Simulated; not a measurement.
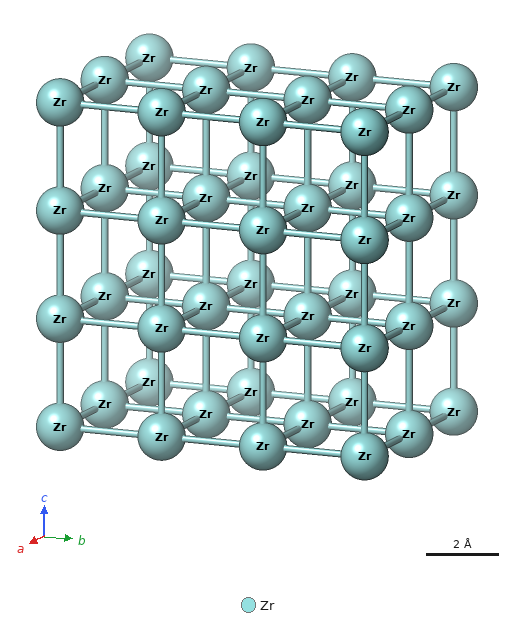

*The starting structure (ball-and-stick view of the cell of the calculation, repeated 2 × 3 × 3, seen slightly off an axis). An atom can appear more than once, as a periodic image.*

Near neighbours in the periodic cell (some may lie outside the picture): Zr has 6 Zr at 3.09 Å.

**Geometry relaxation, with input and output: Zr**

Zr (Pm-3m, 1 atom in the cell), computed with DFT, PBE, PAW with the program's earlier generated frozen-core files (soft_1), scalar-relativistic, PAW set soft_1, no spin polarisation.

The structure was built on a prototype by a generator; it need not be a known phase. It belongs to a series of runs on one base structure; here: cell and atoms relaxed from a first guess.

**The program's output**
```
Engine: dft, aarch64-unknown-linux-gnu
Pseudopotentials: kind: paw
Pseudopotential: Zr, paw, valence charge 12, recommended cutoff 420 eV (normal), [file]
Functional definition: PBE
  parameter kappa = 0.804
  parameter beta = 0.06672455060314922
  exchange = pbe_x(kappa = kappa, mu = beta*pi^2/3)
  correlation = pbe_c(beta = beta)
Crystal: 1 atoms, lattice volume = 29.565 Å³
Basis set: ecut = 420 eV, 587 PW (Γ), exchange–correlation on 48×48×48 points (8 copies of the dense FFT grid, shifted against one another)
Bands: 10, of which v1, the nominal top of the filled ones, is band 6 counted from 1 (5 counted from 0)
Symmetry: 48 space group operations
Space group: Pm-3m (ITA 221), of the structure as read, at distance tolerance 3.1e-5 Å
k-points: 84 of 2197
Non-local potential: Zr, projectors of the file, l = 0: 3, l = 1: 2, l = 2: 2, l = 3: 1
PAW form: soft (Blöchl's): semilocal exchange-correlation on the pseudo side does not see the compensation charge
PAW one-centre angular grid: Zr, 590 points (default); XC on 64 Gauss nodes
Initial density: superposition of atomic densities (chi_scale 0.1, normalization cell)
Initial wavefunctions: pseudopotential atomic-orbital guess
Functional: x = pbe(κ = 0.804, μ = 0.2195149727645171), c = pbe(β = 0.06672455060314922)
SCF iter   1: F=—  HF=-4182.847322 eV  |F-HF|=—  |Δ(HF+E_count)|=         —  Δρ=2.17e-2  dr2=1.05e-1  ethr=3.10e-3  ⟨swp⟩=5.6  Hψ=5009  notcnv=0
preconditioner: auto → none  [metal: Δε(μ)=0.033 eV  Ē_g=3.896 eV  σ=0.050 eV  W_gap=0.16  n_scr=6 (ndim 8)  ℏωp=13.7 eV  f_vac=0.000  D(μ)=2.63/eV (n_scr^D=26)  sad-step TF]
SCF iter   2: F=—  HF=-4182.833963 eV  |F-HF|=—  |Δ(HF+E_count)|=   1.34e-2  Δρ=1.28e-2  dr2=3.21e-2  ethr=8.71e-4  ⟨swp⟩=2.0  Hψ=1792  notcnv=0
SCF iter   3: F=—  HF=-4182.835579 eV  |F-HF|=—  |Δ(HF+E_count)|=   1.62e-3  Δρ=1.40e-3  dr2=4.26e-4  ethr=2.67e-4  ⟨swp⟩=2.8  Hψ=1535  notcnv=0
SCF iter   4: F=—  HF=-4182.835681 eV  |F-HF|=—  |Δ(HF+E_count)|=   1.02e-4  Δρ=1.34e-4  dr2=2.62e-6  ethr=3.55e-6  ⟨swp⟩=2.8  Hψ=1345  notcnv=0
SCF iter   5: F=—  HF=-4182.835679 eV  |F-HF|=—  |Δ(HF+E_count)|=   2.27e-6  Δρ=1.43e-5  dr2=9.82e-8  ethr=8.33e-10  ⟨swp⟩=5.0  Hψ=3011  notcnv=0
SCF iter   6: F=-4182.835679 eV  HF=-4182.835679 eV  |F-HF|=4.15e-10  |Δ(HF+E_count)|=   2.87e-8  Δρ=2.17e-6  dr2=1.31e-9  ethr=8.18e-10  ⟨swp⟩=2.8  Hψ=2937  notcnv=0
SCF 1 converged in 6 iterations: F = -4182.835679 eV  dr2 = 1.31e-9
  greatest PAW one-centre occupation: 0.997 electrons in one spin orbital (limit 2), on the Zr atom at site 0 (counted from 0), in its partial waves of l = 0
relax step   1: F+E_penalty+E_count = -4182.83567858 eV  Δ(F+E_penalty+E_count) = +0.000e0 eV  max|allowed force component| = 0.000e0 eV/Å  Δτ_max = 0.0000 Å  P = -8.854 GPa  Ω = 29.565 Å³  (6 SCF iters, dr2 threshold 1.00e-7 eV, accepted)
Crystal: 1 atoms, lattice volume = 25.449 Å³
Basis set: ecut = 420 eV, 485 PW (Γ), exchange–correlation on 48×48×48 points (8 copies of the dense FFT grid, shifted against one another)
Initial density: handed on by an earlier stage of this run
Initial wavefunctions: those handed on with the density
iter 1 solved again at ethr=2.86e-5 eV; its pass at ethr=3.10e-3 eV (dr2=3.43e-3 eV) is discarded
SCF iter   1: F=—  HF=-4182.981466 eV  |F-HF|=—  |Δ(HF+E_count)|=         —  Δρ=4.21e-3  dr2=3.53e-3  ethr=2.86e-5  ⟨swp⟩=1.0  Hψ=6566  notcnv=0
preconditioner: auto → none  [metal: Δε(μ)=0.017 eV  Ē_g=4.456 eV  σ=0.050 eV  W_gap=0.08  n_scr=6 (ndim 8)  ℏωp=14.7 eV  f_vac=0.000  D(μ)=2.04/eV (n_scr^D=26)]
SCF iter   2: F=—  HF=-4182.981046 eV  |F-HF|=—  |Δ(HF+E_count)|=   4.20e-4  Δρ=1.86e-3  dr2=5.60e-4  ethr=2.86e-5  ⟨swp⟩=1.0  Hψ=840  notcnv=0
SCF iter   3: F=—  HF=-4182.981036 eV  |F-HF|=—  |Δ(HF+E_count)|=   1.04e-5  Δρ=2.36e-4  dr2=1.13e-5  ethr=4.67e-6  ⟨swp⟩=2.0  Hψ=1279  notcnv=0
SCF iter   4: F=—  HF=-4182.981034 eV  |F-HF|=—  |Δ(HF+E_count)|=   1.46e-6  Δρ=6.23e-5  dr2=4.01e-7  ethr=9.39e-8  ⟨swp⟩=2.9  Hψ=1382  notcnv=0
SCF iter   5: F=-4182.981034 eV  HF=-4182.981034 eV  |F-HF|=1.19e-9  |Δ(HF+E_count)|=   3.51e-7  Δρ=4.77e-6  dr2=4.06e-9  ethr=8.33e-10  ⟨swp⟩=4.1  Hψ=2765  notcnv=0
SCF 2 converged in 5 iterations: F = -4182.981034 eV  dr2 = 4.06e-9
relax step   2: F+E_penalty+E_count = -4182.98103447 eV  Δ(F+E_penalty+E_count) = -1.454e-1 eV  max|allowed force component| = 0.000e0 eV/Å  Δτ_max = 0.0000 Å  P = -1.466 GPa  Ω = 25.449 Å³  energy of the carried Pulay correction = +8.954e-5 eV  (5 SCF iters, dr2 threshold 1.00e-7 eV, accepted)
Crystal: 1 atoms, lattice volume = 24.766 Å³
Basis set: ecut = 420 eV, 461 PW (Γ), exchange–correlation on 48×48×48 points (8 copies of the dense FFT grid, shifted against one another)
iter 1 solved again at ethr=1.09e-6 eV; its pass at ethr=3.10e-3 eV (dr2=1.31e-4 eV) is discarded
SCF iter   1: F=—  HF=-4182.983402 eV  |F-HF|=—  |Δ(HF+E_count)|=         —  Δρ=8.45e-4  dr2=1.37e-4  ethr=1.09e-6  ⟨swp⟩=1.4  Hψ=6247  notcnv=0
preconditioner: auto → none  [metal: Δε(μ)=0.025 eV  Ē_g=4.586 eV  σ=0.050 eV  W_gap=0.12  n_scr=6 (ndim 8)  ℏωp=14.9 eV  f_vac=0.000  D(μ)=2.15/eV (n_scr^D=26)]
SCF iter   2: F=—  HF=-4182.983386 eV  |F-HF|=—  |Δ(HF+E_count)|=   1.53e-5  Δρ=3.72e-4  dr2=2.30e-5  ethr=1.09e-6  ⟨swp⟩=1.0  Hψ=840  notcnv=0
SCF iter   3: F=—  HF=-4182.983383 eV  |F-HF|=—  |Δ(HF+E_count)|=   2.95e-6  Δρ=4.07e-5  dr2=3.09e-7  ethr=1.91e-7  ⟨swp⟩=2.0  Hψ=1282  notcnv=0
SCF iter   4: F=-4182.983383 eV  HF=-4182.983383 eV  |F-HF|=7.80e-9  |Δ(HF+E_count)|=   1.03e-8  Δρ=1.23e-5  dr2=1.40e-8  ethr=8.33e-10  ⟨swp⟩=4.6  Hψ=2822  notcnv=0
SCF 3 converged in 4 iterations: F = -4182.983383 eV  dr2 = 1.40e-8
relax step   3: F+E_penalty+E_count = -4182.98338347 eV  Δ(F+E_penalty+E_count) = -2.349e-3 eV  max|allowed force component| = 0.000e0 eV/Å  Δτ_max = 0.0000 Å  P = +0.406 GPa  Ω = 24.766 Å³  energy of the carried Pulay correction = +1.057e-4 eV  (4 SCF iters, dr2 threshold 1.00e-7 eV, accepted)
Crystal: 1 atoms, lattice volume = 24.911 Å³
iter 1 solved again at ethr=5.29e-8 eV; its pass at ethr=3.10e-3 eV (dr2=6.34e-6 eV) is discarded
SCF iter   1: F=—  HF=-4182.983561 eV  |F-HF|=—  |Δ(HF+E_count)|=         —  Δρ=1.76e-4  dr2=6.17e-6  ethr=5.29e-8  ⟨swp⟩=2.0  Hψ=6002  notcnv=0
preconditioner: auto → none  [metal: Δε(μ)=0.023 eV  Ē_g=4.560 eV  σ=0.050 eV  W_gap=0.11  n_scr=6 (ndim 8)  ℏωp=14.9 eV  f_vac=0.000  D(μ)=2.14/eV (n_scr^D=26)]
SCF iter   2: F=—  HF=-4182.983559 eV  |F-HF|=—  |Δ(HF+E_count)|=   1.65e-6  Δρ=7.49e-5  dr2=9.70e-7  ethr=5.14e-8  ⟨swp⟩=1.0  Hψ=840  notcnv=0
SCF iter   3: F=-4182.983559 eV  HF=-4182.983559 eV  |F-HF|=3.98e-9  |Δ(HF+E_count)|=   8.84e-8  Δρ=7.61e-6  dr2=1.45e-8  ethr=8.33e-10  ⟨swp⟩=3.0  Hψ=3275  notcnv=0
SCF 4 converged in 3 iterations: F = -4182.983559 eV  dr2 = 1.45e-8
relax step   4: F+E_penalty+E_count = -4182.98355911 eV  Δ(F+E_penalty+E_count) = -1.756e-4 eV  max|allowed force component| = 0.000e0 eV/Å  Δτ_max = 0.0000 Å  P = -0.009 GPa  Ω = 24.911 Å³  energy of the carried Pulay correction = +1.022e-4 eV  (3 SCF iters, dr2 threshold 1.00e-7 eV, accepted)
Basis set: ecut = 420 eV, 461 PW (Γ), exchange–correlation on 40×40×40 points (8 copies of the dense FFT grid, shifted against one another)
Initial wavefunctions: pseudopotential atomic-orbital guess (no wavefunctions were taken with the density)
iter 1 solved again at ethr=3.26e-8 eV; its pass at ethr=3.10e-3 eV (dr2=3.91e-6 eV) is discarded
SCF iter   1: F=—  HF=-4182.983469 eV  |F-HF|=—  |Δ(HF+E_count)|=         —  Δρ=6.02e-5  dr2=1.11e-7  ethr=3.26e-8  ⟨swp⟩=3.1  Hψ=7658  notcnv=0
SCF iter   2: F=—  HF=-4182.983482 eV  |F-HF|=—  |Δ(HF+E_count)|=   1.37e-5  Δρ=2.99e-5  dr2=2.56e-8  ethr=9.29e-10  ⟨swp⟩=1.5  Hψ=927  notcnv=0
SCF iter   3: F=—  HF=-4182.983482 eV  |F-HF|=—  |Δ(HF+E_count)|=   4.55e-8  Δρ=1.65e-6  dr2=1.79e-10  ethr=2.13e-10  ⟨swp⟩=2.3  Hψ=1366  notcnv=0
SCF iter   4: F=—  HF=-4182.983482 eV  |F-HF|=—  |Δ(HF+E_count)|=  1.17e-10  Δρ=3.17e-7  dr2=1.65e-11  ethr=1.00e-12  ⟨swp⟩=5.9  Hψ=3447  notcnv=0
SCF iter   5: F=-4182.983482 eV  HF=-4182.983482 eV  |F-HF|=0.00e0  |Δ(HF+E_count)|=  1.82e-12  Δρ=4.51e-8  dr2=2.98e-13  ethr=1.00e-12  ⟨swp⟩=5.0  Hψ=2961  notcnv=0
SCF 5 converged in 5 iterations: F = -4182.983482 eV  dr2 = 2.98e-13
relax step   5: F+E_penalty+E_count = -4182.98348246 eV  Δ(F+E_penalty+E_count) = +7.665e-5 eV  max|allowed force component| = 0.000e0 eV/Å  Δτ_max = 0.0000 Å  P = -0.011 GPa  Ω = 24.911 Å³  stress off target by 1.06e-2 GPa  SCF on the basis re-selected at this cell (its energy is not comparable with the rows above)  (5 SCF iters)
```

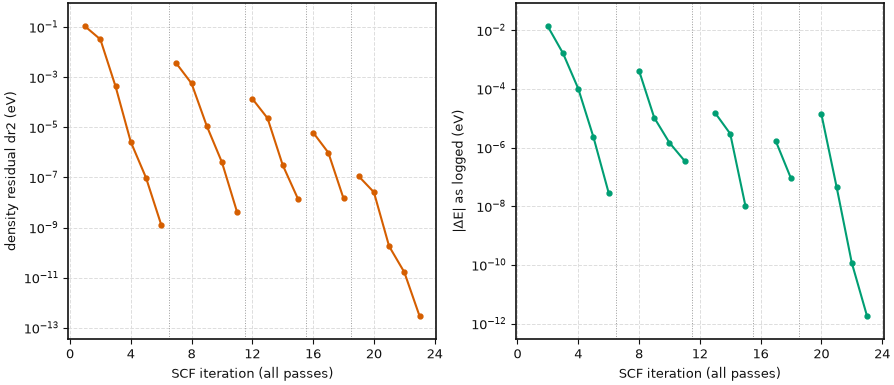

*Convergence of the self-consistent field: density residual dr2 and size of the energy change against the SCF iteration. The dotted lines part the SCF passes of the relaxation: geometry steps, rejected trials and re-solves on a re-selected basis.*

The 5 passes take 3 to 6 iterations each, 23 in all.

```
basis re-selected at this cell: Δ(F+E_penalty+E_count) = +7.665e-5 eV, ΔP = -0.002 GPa vs the last step (what re-selecting the basis moved, of the pressure what is left beyond the Pulay correction that the steps carried, after the strain that the cell walked since its last selection, with what the two solves' SCF thresholds leave and, on support functions, any second-order correction that the steps lacked; it is no measure of the basis error at this ecutwfc). The dense FFT grid was sized anew with the basis: this SCF ran on 20×20×20 points, the steps before it on 24×24×24, so part of this shift can come from that change (see relax.cell in the input reference). This SCF's stress stands 1.06e-2 GPa from its target on what of the cell is left free (relax.cell.stress_tol is 5.00e-2 GPa) and its largest allowed force component is 0.00e0 eV/Å (relax.f_tol is 5.00e-3 eV/Å): within both
SCF converged after 5 iterations
Free energy (F): -4182.983482 eV
Harris-Foulkes:  -4182.983482 eV  (|F-HF|=0.00e0)
Internal energy: -4182.965812 eV  (E = F + TS)
E sigma→0 (E₀):  -4182.974647 eV
Entropy (-TS):   -0.017671 eV (-17.671 meV/atom)
Fermi energy:    12.614616 eV
--- Per-component energies (eV) ---
  E_band       = -110.438460
  E_kinetic    = 316.608278
  E_local      = -674.409217  (includes V_loc(G=0)·N_el)
  E_nonlocal   = 76.845819
  E_hartree    = 223.744611
  E_xc         = -154.223969
  E_vxc        = -182.234532  (∫ρ·V_xc dr)
  E_paw        = -2964.307986  (= ΣΔE_a)
  E_vpaw       = -94.738014  (= ΣTr[D̂ρ^β])
  E_aug_tail   = -0.000026  (compensation charges beyond the density's cutoff)
  E_ewald      = -1007.223322
  E_smearing   = -0.017671  (= −TS)
  E_closure    = 0.000000  (closes the sum)
  Σ components = -4182.983482   (vs F -4182.983482, Δ=0.00e0)
--- Forces (eV/Å), atoms counted from 1 ---
  atom   1  Zr    -0.00000000    -0.00000000     0.00000000
  max |Σ_I F_I| component: 2.05e-33 eV/Å
--- Stress (GPa, compression-positive) ---
       -0.010595       0.000000      -0.000000
        0.000000      -0.010595       0.000000
       -0.000000       0.000000      -0.010595
  P = ⅓ Tr σ = -0.0106 GPa (-0.106 kbar)
--- Relaxed structure (4 steps of the walk, 4 accepted, 1 SCFs on fresh bases) ---
  F+E_penalty+E_count = -4182.98348246 eV   max|allowed force component| = 0.000e0 eV/Å   (the final SCF, on the basis selected at the relaxed cell)
  cell:  # Å, volume = 24.9109 Å³
    - [2.920541591993898, 2.8166725436663324e-33, 7.703719777548943e-34]
    - [2.8166725436663324e-33, 2.920541591993898, 0.0]
    - [5.135813185032629e-34, 0.0, 2.920541591993898]
  atoms:
    - { symbol: Zr, position: [0.0, 0.0, 0.0] }
```

**Trajectory as extended XYZ (Å, eV, eV/Å), 5 frames, from step=1 to step=5**
```
1
Lattice="3.0922 0.0000 0.0000 0.0000 3.0922 0.0000 0.0000 0.0000 3.0922" Properties=species:S:1:pos:R:3:forces:R:3 step=1 energy=-4182.83568 pressure_GPa=-8.85
Zr    0.0000    0.0000    0.0000    0.0000   0.0000   0.0000
1
Lattice="2.9414 0.0000 0.0000 0.0000 2.9414 0.0000 0.0000 0.0000 2.9414" Properties=species:S:1:pos:R:3:forces:R:3 step=2 energy=-4182.98103 pressure_GPa=-1.47
Zr    0.0000    0.0000    0.0000    0.0000   0.0000   0.0000
1
Lattice="2.9149 0.0000 0.0000 0.0000 2.9149 0.0000 0.0000 0.0000 2.9149" Properties=species:S:1:pos:R:3:forces:R:3 step=3 energy=-4182.98338 pressure_GPa=0.41
Zr    0.0000    0.0000    0.0000    0.0000   0.0000   0.0000
1
Lattice="2.9205 0.0000 0.0000 0.0000 2.9205 0.0000 0.0000 0.0000 2.9205" Properties=species:S:1:pos:R:3:forces:R:3 step=4 energy=-4182.98356 pressure_GPa=-0.01
Zr    0.0000    0.0000    0.0000    0.0000   0.0000   0.0000
1
Lattice="2.9205 0.0000 0.0000 0.0000 2.9205 0.0000 0.0000 0.0000 2.9205" Properties=species:S:1:pos:R:3:forces:R:3 step=5 energy=-4182.98348 pressure_GPa=-0.01
Zr    0.0000    0.0000    0.0000    0.0000   0.0000   0.0000
```

The run was set up as follows.

**Input**
```yaml
crystal:
  lattice:
    - [3.092158408, 0.0, 0.0]
    - [0.0, 3.092158408, 0.0]
    - [0.0, 0.0, 3.092158408]
  atoms:
    - { symbol: Zr, position: [0.0, 0.0, 0.0] }
kpoints:
  mp_grid: { grid: [13, 13, 13] }
scf:
  occupations: { method: fermi_dirac, width: 0.05 }
hamiltonian:
  xc: pbe
  pseudopotentials: { kind: paw, paw: { folder: soft_1 } }
output:
  forces: true
  stress: true
relax:
  f_tol: 0.005
  max_steps: 80
  cell: {}
```

Run as:
```bash
dft run input.yaml --threads 1 --pin off --max-ram 2048MiB --backend cpu --events-out ev --progress --plain --runs-dir out
```

**Summary**

```json
{"quantity": "outcome", "value": "converged"}
{"quantity": "space group (tolerance 0.01 Å)", "value": "Pm-3m (221)"}
{"quantity": "electrons treated", "value": "12"}
{"quantity": "free energy", "value": "−4182.9835 eV"}
{"quantity": "Fermi energy", "value": "12.615 eV"}
{"quantity": "pressure", "value": "−0.01 GPa"}
{"quantity": "final volume", "value": "24.91 Å³"}
{"quantity": "largest force (length of the vector) at the end", "value": "under 0.001 eV/Å"}
{"quantity": "final cell", "value": "a = 2.921 Å, b = 2.921 Å, c = 2.921 Å, α = 90.00°, β = 90.00°, γ = 90.00°"}
{"quantity": "hardware", "value": "1 thread of Arm Neoverse V1, 24 GiB of memory available, shared host"}
{"quantity": "wall time", "value": "6.1 s"}
{"quantity": "peak memory", "value": "0.29 GiB"}
```
